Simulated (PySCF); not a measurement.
NMR shielding calculation of C5H12OS

System: C5H12OS (2-ethylsulfinylpropane), SMILES CC[S@@](=O)C(C)C.
Method: GIAO PBE0/pcSseg-1 NMR shielding, non-relativistic, gas phase (PySCF 2.14.0).

The geometry comes from this level: GFN2-xTB, NEB image 6 of 0 to 8. It belongs to a series of runs on one base structure; here: NEB image 6 of 0 to 8. Figures and captions count atoms from 1; the log counts them from 0 in places.

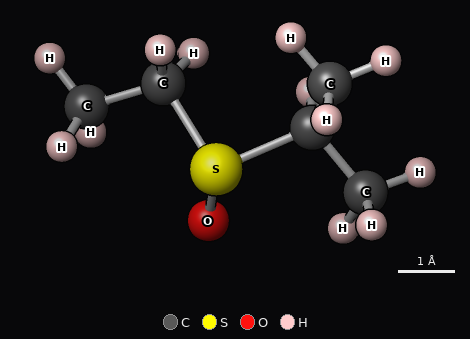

Figure 1. The input geometry (ball-and-stick view, seen at a tilt). Bond lengths as drawn: C–C 1.52 Å, C–H 1.09 Å, C–S 1.87 to 1.88 Å and O–S 1.46 Å.

Summary:

| quantity | value |
| --- | --- |
| outcome | converged |
| total energy | −670.613806 hartree |
| HOMO | −6.42 eV |
| LUMO | 0.74 eV |
| dipole moment | 3.62 D |
| isotropic shielding, C | 121.4 to 176.8 ppm |
| isotropic shielding, S | 157.6 ppm |
| isotropic shielding, O | 300.7 ppm |
| isotropic shielding, H | 29.3 to 31.1 ppm |
| hardware | 1 CPU thread, shared host |
| wall time | 44 s |
| peak memory | 0.86 GiB |

Input file:
```
{"job": {"kind": "nmr", "xc": "PBE0", "basis": "pcSseg-1", "pop": false}, "charge": 0, "multiplicity": 1}
C      2.970000    -0.140100    -0.118200
C      1.578200    -0.496500     0.366400
S      0.419000     0.896800    -0.074800
O      0.656600     1.185300    -1.491200
C     -1.166500    -0.112900    -0.028300
C     -1.609500    -0.261500     1.413600
C     -2.178600     0.623600    -0.884700
H      3.010500    -0.207100    -1.202500
H      3.219900     0.879900     0.166000
H      3.714200    -0.813000     0.303800
H      1.539300    -0.582500     1.450500
H      1.228800    -1.419300    -0.092400
H     -0.938200    -1.081800    -0.476600
H     -0.867800    -0.794800     2.003500
H     -1.767800     0.718200     1.859900
H     -2.546600    -0.813700     1.464600
H     -3.054000     0.005300    -1.074300
H     -1.720200     0.882900    -1.837200
H     -2.497100     1.540600    -0.393400
```

The first line tells a small driver script what to run in PySCF; the rest is the geometry in Å.

Launch command:
```bash
OMP_NUM_THREADS=1 python <driver script> task.json out
```

What the program printed:
```
coarse grid: 15584 points
cycle   1  E = -670.3905582066  dE =  8.623e-01  |g| = 9.117e-01  |ddm| = 3.815e+00
cycle   2  E = -669.6806659095  dE =  7.099e-01  |g| = 2.053e+00  |ddm| = 3.827e+00
cycle   3  E = -670.5411117898  dE = -8.604e-01  |g| = 2.655e-01  |ddm| = 3.267e+00
cycle   4  E = -670.5565201102  dE = -1.541e-02  |g| = 1.001e-01  |ddm| = 3.536e-01
cycle   5  E = -670.5589048093  dE = -2.385e-03  |g| = 1.945e-02  |ddm| = 1.092e-01
cycle   6  E = -670.5589895559  dE = -8.475e-05  |g| = 6.095e-03  |ddm| = 2.597e-02
cycle   7  E = -670.5589982758  dE = -8.720e-06  |g| = 1.135e-03  |ddm| = 7.296e-03
final grid: 143464 points
cycle   8  E = -670.6137679921  dE = -3.127e-05  |g| = 1.275e-02  |ddm| = 3.110e-02
cycle   9  E = -670.6137107794  dE =  5.721e-05  |g| = 2.063e-02  |ddm| = 3.166e-02
cycle  10  E = -670.6138030432  dE = -9.226e-05  |g| = 3.602e-03  |ddm| = 2.346e-02
cycle  11  E = -670.6138056092  dE = -2.566e-06  |g| = 2.455e-04  |ddm| = 3.347e-03
cycle  12  E = -670.6138056231  dE = -1.395e-08  |g| = 1.184e-04  |ddm| = 4.595e-04
cycle  13  E = -670.6138056263  dE = -3.209e-09  |g| = 2.598e-05  |ddm| = 1.308e-04
cycle  14  E = -670.6138056265  dE = -1.532e-10  |g| = 4.419e-06  |ddm| = 3.227e-05
```

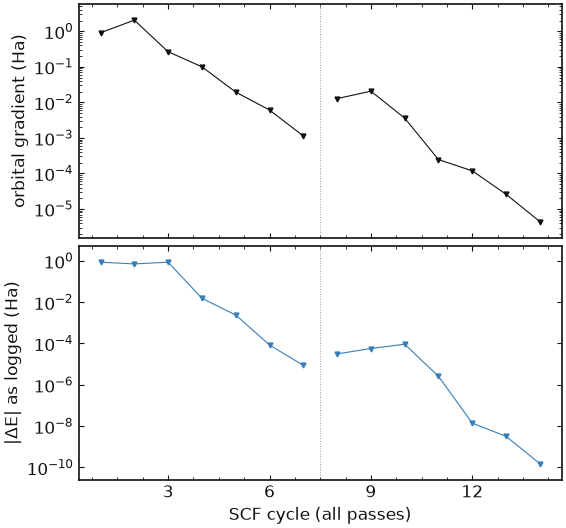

Figure 2. Convergence of the self-consistent field: orbital gradient and size of the energy change against the SCF cycle. The dotted line marks the change from a coarse to the final integration grid. The first 7 cycles use a coarse grid, the final grid takes over at cycle 8, and the field converges after 14 cycles in all.

```
converged SCF energy = -670.6138056265

GIAO shielding tensors (ppm)
atom      isotropic    diamagn.    paramagn.     s11        s22        s33       span
  0 C      176.808     245.369     -68.562    167.459    176.776    186.187     18.727
  1 C      134.047     256.961    -122.914    106.314    123.043    172.785     66.471
  2 S      157.589    1055.912    -898.323     11.139     88.782    372.845    361.706
  3 O      300.661     398.439     -97.778     66.763    348.143    487.076    420.313
  4 C      121.385     254.911    -133.526     96.561    105.175    162.419     65.858
  5 C      169.259     249.260     -80.000    158.487    162.066    187.224     28.737
  6 C      169.200     247.774     -78.574    157.786    163.816    185.998     28.212
  7 H       29.942      29.165       0.778     24.906     29.027     35.894     10.988
  8 H       30.558      28.782       1.776     25.900     28.795     36.980     11.080
  9 H       30.322      27.112       3.211     25.633     27.419     37.915     12.282
 10 H       29.267      33.653      -4.386     24.218     30.367     33.215      8.997
 11 H       29.293      34.607      -5.314     24.456     30.820     32.602      8.147
 12 H       29.363      35.581      -6.218     26.708     29.100     32.281      5.573
 13 H       30.743      31.916      -1.174     25.144     30.459     36.626     11.482
 14 H       30.825      31.082      -0.257     27.321     28.688     36.466      9.146
 15 H       30.340      29.826       0.514     25.947     27.672     37.402     11.456
 16 H       30.483      29.390       1.093     26.204     27.667     37.578     11.374
 17 H       29.386      30.598      -1.213     23.828     29.581     34.747     10.919
 18 H       31.121      30.442       0.679     27.351     28.607     37.404     10.053
```

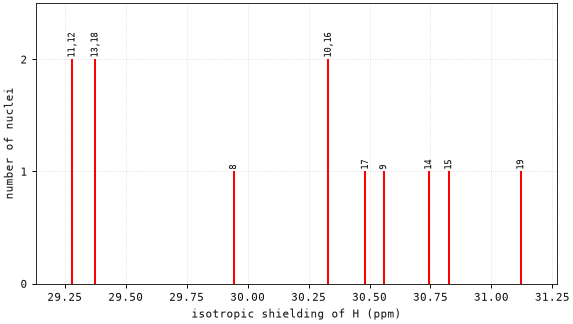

Figure 3. Isotropic shieldings of the hydrogen nuclei in this fixed geometry, labelled by atom number; shielding grows to the right, so chemical shift grows to the left. The least shielded is H11 (29.3 ppm), the most shielded H19 (31.1 ppm).

Hardware used: one thread of Arm Neoverse N1. The machine was shared with other jobs.
